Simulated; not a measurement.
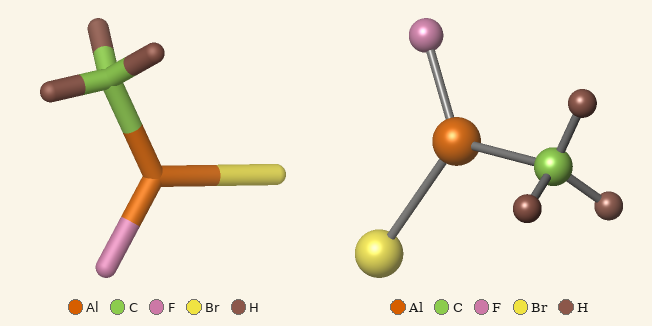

The picture comes from a calculation with the program.

Both panels show the same species.

Identify the structure.

The molecule is CH₃AlBrF. This geometry has Cs symmetry. Coordination: 1 Al trigonal planar; 1 C tetrahedral.

Cost: the PBE0-D4/def2-TZVP relaxation behind this (7 atoms in its input) took 46 s (wall time) on 8 threads of Arm Neoverse V1. The host was shared, so the time is rough. The program was a development build.
